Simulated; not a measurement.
# CH3 on Al(110), hollow start, 2x2 cell: work function, bands and core levels

What would XPS and UPS show for CH3 on Al(110), hollow start, 2x2 cell?

Method: DFT, PBE, plane-wave PAW, default files, scalar-relativistic.

### Step 1. The structure

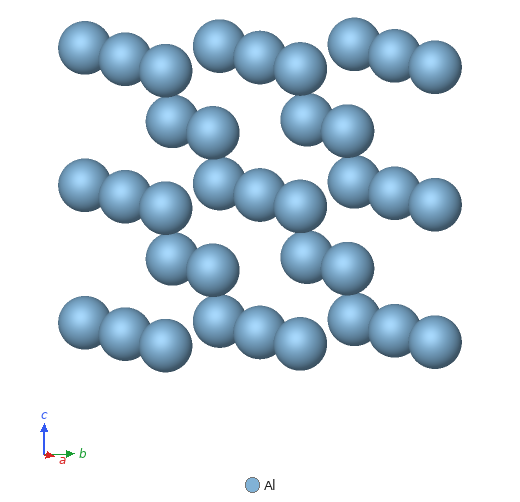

The starting structure, seen from the side, with the c axis up (aluminium light blue). 2×2×1 cells are drawn. Some periodic images of atoms are drawn too.

The cell holds 5 atoms: 5 Al. Its edges and angles: a = 4.040 Å, b = 2.857 Å, c = 20.713 Å, α = 90.0°, β = 90.0°, γ = 90.0°. It derives from Al. Vacuum lies along c.

### Step 2. The clean face

The clean face is the reference for what the added atoms change.

The input, input.yaml:

```yaml
crystal:
  lattice:
    - [4.04, 0.0, 0.0]
    - [0.0, 2.856711396, 0.0]
    - [0.0, 0.0, 20.713422792]
  atoms:
    - { symbol: Al, position: [0.0, 0.0, 0.637915951] }
    - { symbol: Al, position: [0.5, 0.5, 0.568957975] }
    - { symbol: Al, position: [0.0, 0.0, 0.5] }
    - { symbol: Al, position: [0.5, 0.5, 0.431042025] }
    - { symbol: Al, position: [0.0, 0.0, 0.362084049] }
kpoints:
  mp_grid: { grid: [10, 14, 1] }
scf:
  occupations: { method: fermi_dirac, width: 0.05 }
  n_extra_bands: 12
hamiltonian:
  xc: pbe
  pseudopotentials: { kind: paw }
output:
  forces: true
  write_potential: true
  volumetric_format: []
  dos:
    projected: true
    de: 0.05
    e_range: [-30, 12]
    method: { smearing: { sigma: 0.1, scheme: gaussian } }
efield:
  axis: 3
  dipole_correction: true
relax:
  f_tol: 0.03
  max_steps: 50
  constraints: [{ sites: [2, 3, 4] }]
```

On the command line:

```sh
$ dft run input.yaml --threads 4 --pin off --max-ram 12288MiB --backend cpu --events-out ev --progress --plain --runs-dir out
```

Numbers of over 12 decimals in the logs are rounded to 6 here.

What it wrote:

```text
scf.n_extra_bands = 12 over 8 filled bands (N_el = 15.0): the run solves 20 bands
Engine: dft, aarch64-unknown-linux-gnu
Pseudopotentials: kind: paw
Pseudopotential: Al, paw, valence charge 3, recommended cutoff 420 eV (normal), Al.paw
Functional definition: PBE
  parameter kappa = 0.804
  parameter beta = 0.066725
  exchange = pbe_x(kappa = kappa, mu = beta*pi^2/3)
  correlation = pbe_c(beta = beta)
Crystal: 5 atoms, lattice volume = 239.056 Å³
Basis set: ecut = 420 eV, 4701 PW (Γ), exchange–correlation on 60×40×288 points (8 copies of the dense FFT grid, shifted against one another)
Bands: 20, of which v1, the nominal top of the filled ones, is band 8 counted from 1 (7 counted from 0)
Symmetry: 4 space group operations
k-points: 48 of 140
Non-local potential: Al, projectors of the file, l = 0: 2, l = 1: 2, l = 2: 1
PAW form: soft (Blöchl's): semilocal exchange-correlation on the pseudo side does not see the compensation charge
PAW one-centre angular grid: Al, 110 points (default); XC on 64 Gauss nodes
Initial density: superposition of atomic densities (neutral atoms: chi_scale 0, normalization atom), corrected by the library's trained network
Initial wavefunctions: pseudopotential atomic-orbital guess
Functional: x = pbe(κ = 0.804, μ = 0.219515), c = pbe(β = 0.066725)
SCF iter   1: F=—  HF=-2686.119539 eV  |F-HF|=—  |Δ(HF+E_count)|=         —  Δρ=1.16e-3  dr2=7.16e-3  ethr=1.77e-3  p=0.000 e·Å  D=2.50e-14 V/Å  ΔV_dip=-0.00 eV  dr2_dipole=3.52e-9  V_vac-E_F(+/−)=3.93/3.93 eV  ⟨swp⟩=8.6  Hψ=6964  notcnv=0  defer=47
efield: sawtooth ramp at fractional position 0.9500 (placed from the atoms, in the widest stretch of the axis that holds none; the zero of the levels goes with the place), width 0.1000; the density the first Hamiltonian is built on has a dipole p = 0.000 e·Å; the dipole correction subtracts the counter field D = 2.50e-14 V/Å, which shifts the + side's vacuum level by -0.00 eV against the − side's; the planar-averaged density in the ramp window peaks in size at 6.9e-5 e/Å³
preconditioner: auto → LDOS  [metal: Δε(μ)=0.082 eV  Ē_g=8.169 eV  σ=0.050 eV  W_gap=0.37  n_scr=20 (ndim 8)  ℏωp=9.3 eV  f_vac=0.499  D(μ)=1.21/eV (n_scr^D=6)  β→1.0]
SCF iter   2: F=—  HF=-2686.120031 eV  |F-HF|=—  |Δ(HF+E_count)|=   4.92e-4  Δρ=3.15e-4  dr2=1.13e-3  ethr=4.77e-5  p=0.000 e·Å  D=2.54e-6 V/Å  ΔV_dip=-0.00 eV  dr2_dipole=2.11e-8  V_vac-E_F(+/−)=3.91/3.91 eV  ⟨swp⟩=3.1  Hψ=2027  notcnv=0  defer=195
SCF iter   3: F=—  HF=-2686.120002 eV  |F-HF|=—  |Δ(HF+E_count)|=   2.91e-5  Δρ=1.07e-4  dr2=3.22e-4  ethr=7.50e-6  p=0.000 e·Å  D=3.57e-6 V/Å  ΔV_dip=-0.00 eV  dr2_dipole=6.88e-9  V_vac-E_F(+/−)=3.94/3.94 eV  ⟨swp⟩=1.9  Hψ=959  notcnv=0  defer=195
iter 4 did not close the SCF: its close was put off for the readings that it lacked (scf_convergence_deferred on its scf_iter line)
SCF iter   4: F=-2686.119968 eV  HF=-2686.119979 eV  |F-HF|=1.07e-5  |Δ(HF+E_count)|=   2.34e-5  Δρ=4.16e-5  dr2=1.68e-5  ethr=2.15e-6  p=0.000 e·Å  D=1.81e-7 V/Å  ΔV_dip=-0.00 eV  dr2_dipole=4.38e-10  V_vac-E_F(+/−)=3.93/3.93 eV  ⟨swp⟩=1.5  Hψ=871  notcnv=0  defer=195
iter 5 did not close the SCF: its close was put off for the readings that it lacked (scf_convergence_deferred on its scf_iter line)
SCF iter   5: F=-2686.119977 eV  HF=-2686.119977 eV  |F-HF|=2.89e-7  |Δ(HF+E_count)|=   1.55e-6  Δρ=1.11e-5  dr2=8.88e-7  ethr=1.12e-7  p=-0.000 e·Å  D=-7.37e-8 V/Å  ΔV_dip=0.00 eV  dr2_dipole=9.14e-13  V_vac-E_F(+/−)=3.93/3.93 eV  ⟨swp⟩=2.0  Hψ=983  notcnv=0  defer=195
SCF iter   6: F=-2686.119977 eV  HF=-2686.119977 eV  |F-HF|=8.60e-9  |Δ(HF+E_count)|=   1.55e-7  Δρ=1.70e-6  dr2=2.52e-8  ethr=5.92e-9  p=0.000 e·Å  D=1.23e-8 V/Å  ΔV_dip=-0.00 eV  dr2_dipole=2.39e-11  V_vac-E_F(+/−)=3.93/3.93 eV  ⟨swp⟩=13.7  Hψ=6762  notcnv=0
SCF 1 converged in 6 iterations: F = -2686.119977 eV  dr2 = 2.52e-8
  greatest PAW one-centre occupation: 0.486 electrons in one spin orbital (limit 2), on the Al atom at site 0 (counted from 0), in its partial waves of l = 0
relax step   1: F+E_penalty+E_count = -2686.11997722 eV  Δ(F+E_penalty+E_count) = +0.000e0 eV  max|allowed force component| = 2.312e-1 eV/Å  Δτ_max = 0.0000 Å  (6 SCF iters, dr2 threshold 2.25e-5 eV, accepted)
Initial density: handed on by an earlier stage of this run
Initial wavefunctions: those handed on with the density
iter 1 solved again at ethr=8.52e-5 eV; its pass at ethr=3.10e-3 eV (dr2=1.28e-2 eV) is discarded
SCF iter   1: F=—  HF=-2686.130650 eV  |F-HF|=—  |Δ(HF+E_count)|=         —  Δρ=1.25e-3  dr2=1.80e-2  ethr=8.52e-5  p=0.000 e·Å  D=4.06e-9 V/Å  ΔV_dip=-0.00 eV  dr2_dipole=3.64e-4  V_vac-E_F(+/−)=3.95/3.95 eV  ⟨swp⟩=2.2  Hψ=4997  notcnv=0  defer=211
efield: sawtooth ramp at fractional position 0.9500 (handed on by an earlier solve), width 0.1000; the density the first Hamiltonian is built on has a dipole p = 0.000 e·Å; the dipole correction subtracts the counter field D = 4.06e-9 V/Å, which shifts the + side's vacuum level by -0.00 eV against the − side's; the planar-averaged density in the ramp window peaks in size at 1.9e-6 e/Å³
eigensolver tolerance schedule calibrated: the retry pair's looser diagonalisation under-reported the residual by θ = 0.29 (0.19/decade); ethr = c·dr2/N_el runs at the constant in force after the calibration composes with the one it found (an armed cap, an earlier calibration), c = 2.9e-2
preconditioner: auto → LDOS  [metal: Δε(μ)=0.035 eV  Ē_g=8.217 eV  σ=0.050 eV  W_gap=0.17  n_scr=20 (ndim 8)  ℏωp=9.3 eV  f_vac=0.505  D(μ)=1.21/eV (n_scr^D=6)  β→1.0]
SCF iter   2: F=—  HF=-2686.129949 eV  |F-HF|=—  |Δ(HF+E_count)|=   7.00e-4  Δρ=9.30e-4  dr2=1.38e-2  ethr=3.48e-5  p=0.004 e·Å  D=3.35e-3 V/Å  ΔV_dip=-0.07 eV  dr2_dipole=3.40e-5  V_vac-E_F(+/−)=3.86/3.93 eV  ⟨swp⟩=2.1  Hψ=1500  notcnv=0  defer=211
SCF iter   3: F=—  HF=-2686.127578 eV  |F-HF|=—  |Δ(HF+E_count)|=   2.37e-3  Δρ=1.44e-4  dr2=3.76e-4  ethr=2.67e-5  p=-0.002 e·Å  D=-1.15e-3 V/Å  ΔV_dip=0.02 eV  dr2_dipole=1.05e-4  V_vac-E_F(+/−)=3.96/3.94 eV  ⟨swp⟩=2.4  Hψ=1300  notcnv=0  defer=211
SCF iter   4: F=—  HF=-2686.127764 eV  |F-HF|=—  |Δ(HF+E_count)|=   1.86e-4  Δρ=4.88e-5  dr2=3.88e-5  ethr=7.25e-7  p=-0.001 e·Å  D=-4.56e-4 V/Å  ΔV_dip=0.01 eV  dr2_dipole=1.78e-5  V_vac-E_F(+/−)=3.95/3.94 eV  ⟨swp⟩=2.4  Hψ=1279  notcnv=0  defer=211
SCF iter   5: F=-2686.127766 eV  HF=-2686.127766 eV  |F-HF|=2.83e-7  |Δ(HF+E_count)|=   1.84e-6  Δρ=9.88e-6  dr2=4.35e-7  ethr=6.45e-9  p=-0.001 e·Å  D=-7.66e-4 V/Å  ΔV_dip=0.02 eV  dr2_dipole=2.08e-10  V_vac-E_F(+/−)=3.96/3.94 eV  ⟨swp⟩=14.7  Hψ=7005  notcnv=0
SCF 2 converged in 5 iterations: F = -2686.127766 eV  dr2 = 4.35e-7
  greatest PAW one-centre occupation: 0.486 electrons in one spin orbital (limit 2), on the Al atom at site 4 (counted from 0), in its partial waves of l = 0
relax step   2: F+E_penalty+E_count = -2686.12776637 eV  Δ(F+E_penalty+E_count) = -7.789e-3 eV  max|allowed force component| = 7.217e-2 eV/Å  Δτ_max = 0.1059 Å  (5 SCF iters, dr2 threshold 3.34e-6 eV, accepted)
SCF iter   1: F=—  HF=-2686.129498 eV  |F-HF|=—  |Δ(HF+E_count)|=         —  Δρ=3.89e-4  dr2=1.83e-3  ethr=1.05e-4  p=-0.001 e·Å  D=-7.66e-4 V/Å  ΔV_dip=0.02 eV  dr2_dipole=4.94e-5  V_vac-E_F(+/−)=3.95/3.94 eV  ⟨swp⟩=2.9  Hψ=2610  notcnv=0  defer=206
efield: sawtooth ramp at fractional position 0.9500 (handed on by an earlier solve), width 0.1000; the density the first Hamiltonian is built on has a dipole p = -0.001 e·Å; the dipole correction subtracts the counter field D = -7.66e-4 V/Å, which shifts the + side's vacuum level by +0.02 eV against the − side's; the planar-averaged density in the ramp window peaks in size at 1.8e-6 e/Å³
preconditioner: auto → LDOS  [metal: Δε(μ)=0.084 eV  Ē_g=8.183 eV  σ=0.050 eV  W_gap=0.40  n_scr=20 (ndim 8)  ℏωp=9.3 eV  f_vac=0.502  D(μ)=1.20/eV (n_scr^D=6)  β→1.0]
SCF iter   2: F=—  HF=-2686.129417 eV  |F-HF|=—  |Δ(HF+E_count)|=   8.14e-5  Δρ=2.93e-4  dr2=1.80e-3  ethr=1.22e-5  p=-0.002 e·Å  D=-1.87e-3 V/Å  ΔV_dip=0.04 eV  dr2_dipole=4.84e-5  V_vac-E_F(+/−)=3.98/3.94 eV  ⟨swp⟩=2.5  Hψ=1768  notcnv=0  defer=206
SCF iter   3: F=—  HF=-2686.129141 eV  |F-HF|=—  |Δ(HF+E_count)|=   2.75e-4  Δρ=4.24e-5  dr2=3.10e-5  ethr=1.20e-5  p=-0.001 e·Å  D=-5.50e-4 V/Å  ΔV_dip=0.01 eV  dr2_dipole=7.82e-6  V_vac-E_F(+/−)=3.95/3.94 eV  ⟨swp⟩=1.9  Hψ=909  notcnv=0  defer=206
SCF iter   4: F=—  HF=-2686.129349 eV  |F-HF|=—  |Δ(HF+E_count)|=   2.08e-4  Δρ=2.29e-5  dr2=9.90e-6  ethr=2.07e-7  p=-0.001 e·Å  D=-6.30e-4 V/Å  ΔV_dip=0.01 eV  dr2_dipole=1.38e-6  V_vac-E_F(+/−)=3.95/3.94 eV  ⟨swp⟩=2.3  Hψ=1063  notcnv=0  defer=206
SCF iter   5: F=—  HF=-2686.129348 eV  |F-HF|=—  |Δ(HF+E_count)|=   1.23e-6  Δρ=6.53e-6  dr2=4.98e-7  ethr=6.60e-8  p=-0.001 e·Å  D=-6.02e-4 V/Å  ΔV_dip=0.01 eV  dr2_dipole=1.82e-8  V_vac-E_F(+/−)=3.95/3.94 eV  ⟨swp⟩=1.5  Hψ=862  notcnv=0  defer=206
SCF iter   6: F=-2686.129348 eV  HF=-2686.129348 eV  |F-HF|=1.70e-8  |Δ(HF+E_count)|=   7.66e-8  Δρ=1.76e-6  dr2=2.95e-8  ethr=6.67e-10  p=-0.001 e·Å  D=-5.95e-4 V/Å  ΔV_dip=0.01 eV  dr2_dipole=1.42e-9  V_vac-E_F(+/−)=3.95/3.94 eV  ⟨swp⟩=14.2  Hψ=6282  notcnv=0
SCF 3 converged in 6 iterations: F = -2686.129348 eV  dr2 = 2.95e-8
relax step   3: F+E_penalty+E_count = -2686.12934829 eV  Δ(F+E_penalty+E_count) = -1.582e-3 eV  max|allowed force component| = 9.191e-3 eV/Å  Δτ_max = 0.0261 Å  (6 SCF iters, accepted)
NSCF: frozen V_eff on 48 k-points
the search or the solves at the SCF's close seem to have found levels that the self-consistency loop had missed (the run counts 1). By its estimate they hold under 1e-12 electrons; where the run keeps them, the occupations were computed again with them
WARN: The output density's exchange-correlation potential varies sharply where the density is thin. Do not read a vacuum level from v_tot or v_xc, or from such a field of the output density. On a cell that repeats whose density bears no net charge and no dipole along the vacuum's axis use v_es (v_loc + v_h of the components); under efield.dipole_correction with no amplitude use v_es + v_field, which holds any externa [...]
SCF converged after 6 iterations
Free energy (F): -2686.129348 eV
Harris-Foulkes:  -2686.129348 eV  (|F-HF|=1.70e-8)
Internal energy: -2686.118474 eV  (E = F + TS)
E sigma→0 (E₀):  -2686.123911 eV
Entropy (-TS):   -0.010874 eV (-2.175 meV/atom)
Fermi energy:    0.254137 eV
Dipole field:    D = -0.000641 V/Å  (p = -0.000847 e·Å, saw-weighted, corrected)
Work function:   Φ+ = 3.9512 eV   Φ− = 3.9379 eV
Levels:          The Fermi level and band energies are counted from a zero that moves with the ramp; work functions are not
--- Per-component energies (eV) ---
  E_band       = -58.500525
  E_kinetic    = 107.408944
  E_local      = -2547.551007  (includes V_loc(G=0)·N_el)
  E_nonlocal   = 52.624563
  E_hartree    = 1243.384497
  E_xc         = -194.795620
  E_vxc        = -139.536822  (∫ρ·V_xc dr)
  E_paw        = -2336.535294  (= ΣΔE_a)
  E_vpaw       = -18.210691  (= ΣTr[D̂ρ^β])
  E_aug_tail   = -0.000011  (compensation charges beyond the density's cutoff)
  E_efield     = 0.000000  (sawtooth field / dipole correction)
  E_vefield    = -0.000167  (∫n·V_field dr)
  E_ewald      = 989.345453
  E_smearing   = -0.010874  (= −TS)
  E_closure    = -0.000000  (closes the sum)
  Σ components = -2686.129348   (vs F -2686.129348, Δ=0.00e0)
--- Forces (eV/Å), atoms counted from 1 ---
  atom   1  Al     0.00000000     0.00000000    -0.00053782
  atom   2  Al     0.00000000     0.00000000     0.00919118
  atom   3  Al     0.00000000     0.00000000    -0.15477733
  atom   4  Al     0.00000000     0.00000000    -0.07206193
  atom   5  Al     0.00000000     0.00000000     0.21816858
  max |Σ_I F_I| component: 1.73e-5 eV/Å
--- Band table (eV; the first three rows and the last of 48) ---
  k-point 0: bands = [... 4 lower, -2.2390, -0.8325, -0.6061, -0.5440, 0.9600, 1.9611, 2.2686, 3.5593, ... 8 higher]
  k-point 1: bands = [... 4 lower, -2.1544, -0.7464, -0.5216, -0.4605, 1.0451, 2.0457, 2.3444, 3.6160, ... 8 higher]
  k-point 2: bands = [... 4 lower, -1.9010, -0.5003, -0.2680, -0.2159, 1.2936, 2.2995, 2.4112, 2.5290, ... 8 higher]
  k-point 47: bands = [... 4 lower, -2.4293, -2.4273, -2.2389, -1.1171, -0.5273, 0.5844, 0.9245, 1.0878, ... 8 higher]
--- Relaxed structure (3 steps of the walk, 3 accepted, 0 SCFs on fresh bases) ---
  F+E_penalty+E_count = -2686.12934829 eV   max|allowed force component| = 9.191e-3 eV/Å
  atoms:
    - { symbol: Al, position: [0.0, 0.0, 0.634066] }
    - { symbol: Al, position: [0.5, 0.5, 0.568595] }
    - { symbol: Al, position: [0.0, 0.0, 0.5] }
    - { symbol: Al, position: [0.5, 0.5, 0.431042] }
    - { symbol: Al, position: [0.0, 0.0, 0.362084049] }
```

It took 14 s on 4 threads of Arm Neoverse V1, shared host; peak memory 0.57 GiB; 56 s of CPU time.

Step by step:

| step | energy less that of the first step (eV) | largest force component (eV/Å) |
| --- | --- | --- |
| 1 | 0.0000 | 0.2312 |
| 2 | -0.0078 | 0.0722 |
| 3 | -0.0094 | 0.0092 |

The run keeps the 4 symmetry operations that it works with, so distortions that break them were not tested.

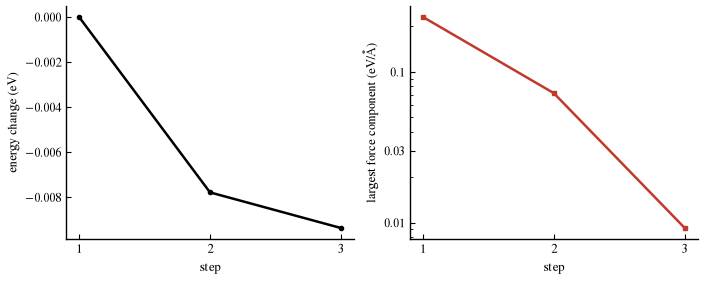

Energy and largest force along the relaxation.

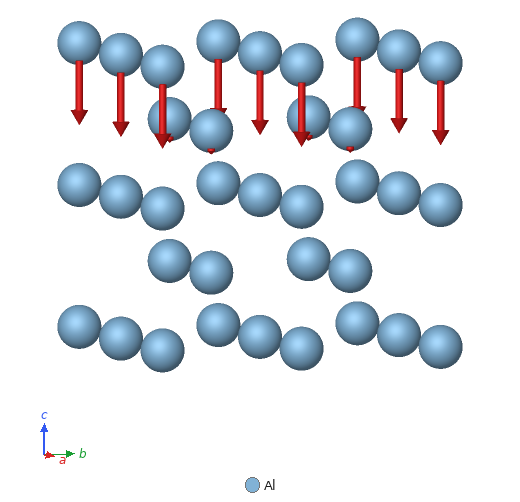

Displacements in the relaxation, exaggerated; the longest in the cell stands for 0.08 Å. 2×2×1 cells are drawn. Some periodic images of atoms are drawn too.

The atoms that moved most (Å):

| atom | dx | dy | dz | length |
| --- | --- | --- | --- | --- |
| Al1 | 0.000 | 0.000 | -0.080 | 0.080 |
| Al2 | 0.000 | 0.000 | -0.008 | 0.008 |

Final coordinates:

```cif
data_structure
_symmetry_space_group_name_H-M 'P 1'
_symmetry_Int_Tables_number 1
_cell_length_a 4.0400
_cell_length_b 2.8567
_cell_length_c 20.7134
_cell_angle_alpha 90.000
_cell_angle_beta 90.000
_cell_angle_gamma 90.000
_cell_volume 239.06
loop_
_atom_site_label
_atom_site_type_symbol
_atom_site_fract_x
_atom_site_fract_y
_atom_site_fract_z
_atom_site_occupancy
Al1 Al 0.00000 0.00000 0.63407 1
Al2 Al 0.50000 0.50000 0.56860 1
Al3 Al 0.00000 0.00000 0.50000 1
Al4 Al 0.50000 0.50000 0.43104 1
Al5 Al 0.00000 0.00000 0.36208 1
```

This step gave:

```
free energy                                    : -2686.1293 eV
energy at zero smearing                        : -2686.1239 eV
smearing term TS                               : 0.01087 eV
Fermi energy                                   : 0.2541 eV
symmetry operations                            : 4
zero of energy                                 : Fermi level
share of occupied states in no projected shell : 0.0158 of the occupied states in the window
DOS at the Fermi level                         : 1.192 states/eV/cell
work function, upper face                      : 3.951 eV
work function, lower face                      : 3.938 eV
```

This run's widths, added to any smearing of the DOS itself: Gaussian 0.15 eV, Lorentzian 0.2 eV plus 0.03 an eV of depth. Table of intensity by binding energy, zero at the Fermi level; values in % of the maximum within 13 eV:

| binding energy (eV) | 21.2 eV | 40.8 eV | 1486.7 eV | 5414.7 eV | 8047.8 eV |
| --- | --- | --- | --- | --- | --- |
| -1 | 3.03 | 3.02 | 2.97 | 2.95 | 2.95 |
| 0 | 33.9 | 33.9 | 34.6 | 34.9 | 34.9 |
| 1 | 89.2 | 89.5 | 87.3 | 86.5 | 86.3 |
| 2 | 95.3 | 99.3 | 83.6 | 78.6 | 77.8 |
| 3 | 93.7 | 93.2 | 90.9 | 89.7 | 89.5 |
| 4 | 70.3 | 66.8 | 74.9 | 76.8 | 77.1 |
| 5 | 76.7 | 71.1 | 84.6 | 87.8 | 88.3 |
| 6 | 73.1 | 67.7 | 79.3 | 81.8 | 82.2 |
| 7 | 49.0 | 45.0 | 52.2 | 53.4 | 53.6 |
| 8 | 47.1 | 42.5 | 52.0 | 54.0 | 54.3 |
| 9 | 35.4 | 31.1 | 40.3 | 42.3 | 42.6 |
| 10 | 25.3 | 21.5 | 31.5 | 34.0 | 34.4 |
| 11 | 6.61 | 5.55 | 8.59 | 9.43 | 9.55 |
| 12 | - | 1.63 | 2.22 | 2.37 | 2.39 |

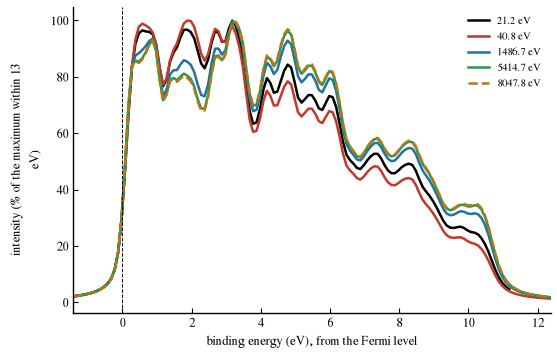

Intensity, plotted against binding energy.

Maxima picked by a test of local sharpness, so broad peaks and shoulders can be missing; peaks within 0.45 eV of a curve's cut are left out. Valence peaks, by row, the first 40 of 60 rows:

| photon energy (eV) | binding energy (eV) | height (% of the maximum within 13 eV) | main shell | its share (%) |
| --- | --- | --- | --- | --- |
| 21.2 | 9.75 | 26.85 | Al 3s | 66.12 |
| 21.2 | 8.3 | 49.2 | Al 3s | 59.34 |
| 21.2 | 7.35 | 52.86 | Al 3s | 56.1 |
| 21.2 | 6 | 73.5 | Al 3s | 57.55 |
| 21.2 | 5.4 | 73.74 | Al 3s | 58.71 |
| 21.2 | 4.8 | 84.59 | Al 3s | 58.66 |
| 21.2 | 4.2 | 79.79 | Al 3s | 56.06 |
| 21.2 | 3.2 | 100 | Al 3s | 50.31 |
| 21.2 | 2.7 | 96.67 | Al 3p | 54.76 |
| 21.2 | 1.8 | 96.95 | Al 3p | 58.93 |
| 21.2 | 0.55 | 96.51 | Al 3p | 55.68 |
| 40.8 | 8.3 | 44.07 | Al 3s | 51.32 |
| 40.8 | 7.3 | 48.37 | Al 3p | 52.01 |
| 40.8 | 6 | 68.1 | Al 3s | 50.17 |
| 40.8 | 5.45 | 68.91 | Al 3s | 50.62 |
| 40.8 | 4.8 | 78.6 | Al 3s | 50.57 |
| 40.8 | 4.2 | 75.22 | Al 3p | 52.69 |
| 40.8 | 3.15 | 98.09 | Al 3p | 59.52 |
| 40.8 | 2.7 | 97.41 | Al 3p | 63.85 |
| 40.8 | 1.9 | 100 | Al 3p | 68.09 |
| 40.8 | 0.55 | 98.96 | Al 3p | 65.05 |
| 1487 | 9.8 | 32.36 | Al 3s | 88.89 |
| 1487 | 8.3 | 54.81 | Al 3s | 85.15 |
| 1487 | 7.35 | 56.74 | Al 3s | 83.37 |
| 1487 | 6 | 79.78 | Al 3s | 84.12 |
| 1487 | 5.45 | 81.12 | Al 3s | 84.84 |
| 1487 | 4.8 | 93.01 | Al 3s | 84.79 |
| 1487 | 4.2 | 85.35 | Al 3s | 83.44 |
| 1487 | 3.2 | 100 | Al 3s | 80.1 |
| 1487 | 2.7 | 90.63 | Al 3s | 76.62 |
| 1487 | 1.8 | 85.93 | Al 3s | 73.41 |
| 1487 | 0.85 | 93.71 | Al 3s | 79.29 |
| 5415 | 10.2 | 34.51 | Al 3s | 97.3 |
| 5415 | 9.8 | 34.66 | Al 3s | 96.39 |
| 5415 | 8.3 | 57.06 | Al 3s | 95.03 |
| 5415 | 7.35 | 58.23 | Al 3s | 94.35 |
| 5415 | 6 | 82.3 | Al 3s | 94.63 |
| 5415 | 5.45 | 84.23 | Al 3s | 94.91 |
| 5415 | 4.8 | 96.5 | Al 3s | 94.89 |
| 5415 | 4.2 | 87.64 | Al 3s | 94.39 |

(Part 1 of 4 ends here.)

[Logs are printed without paths, hosts, clocks, repeated set-up lines and the standing remarks that a program may print on its own settings, such as how far it seeks lower states.]

[Hosts, paths, dates, database ids (printed as entryN), source tags and the programs' standing remarks are cut or masked in the printed files.]

[Maps of the electrostatic potential energy from the program leave out the sawtooth potential of an applied field or a dipole correction, so their vacuum need not be flat; work functions include it.]
